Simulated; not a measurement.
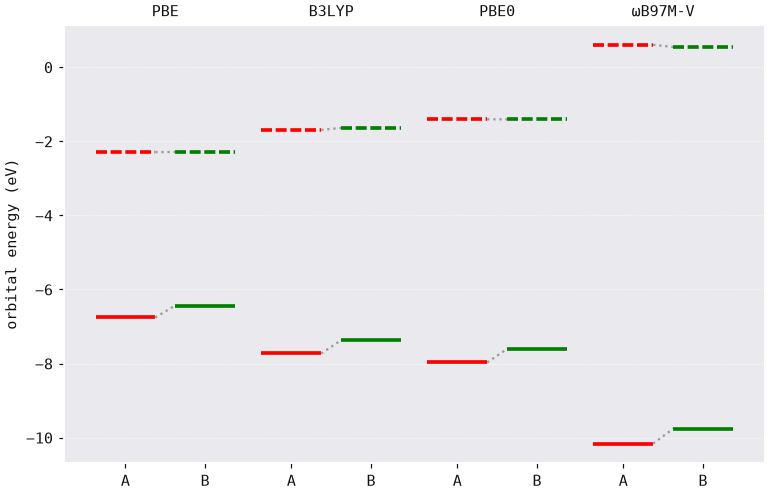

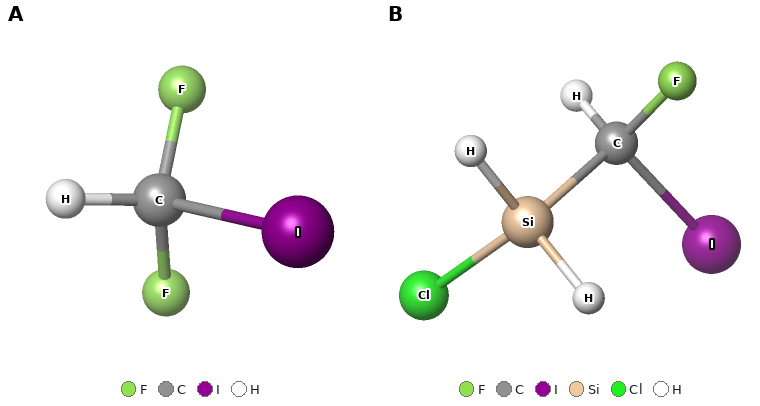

One change: A, CHF₂I (SMILES FC(F)I), becomes B, CH₃ClFISi (SMILES F[C@@H](I)[SiH2]Cl). F on C is replaced by SiH₂Cl (bound through Si). HOMO (solid) and LUMO (dashed) computed in def2-TZVPP at PBE0-D4/def2-TZVP geometries, both minima by their frequencies, gas phase. Empty levels above zero depend strongly on the basis.

### What does the change do to HOMO and LUMO?

PBE: the HOMO rises by 0.32 eV, the LUMO hardly moves, and the separation goes from 4.46 to 4.15 eV. B3LYP: the HOMO rises by 0.36 eV, the LUMO rises by 0.05 eV, and the separation goes from 6.04 to 5.73 eV. PBE0: the HOMO rises by 0.37 eV, the LUMO hardly moves, and the separation goes from 6.56 to 6.20 eV. ωB97M-V: the HOMO rises by 0.40 eV, the LUMO falls by 0.06 eV, and the separation goes from 10.76 to 10.31 eV.

### Do the functionals agree on the effect?

They agree on the larger shifts, and differ in sign only where the shift is under 0.1 eV; the HOMO shift lies between 0.32 and 0.40 eV and the LUMO shift between −0.06 and 0.05 eV, while the separations themselves differ by up to 6.3 eV between functionals.

Caveats: core potentials past krypton; spin-orbit coupling is left out, and with I it can shift these values; one conformer of each flexible molecule.
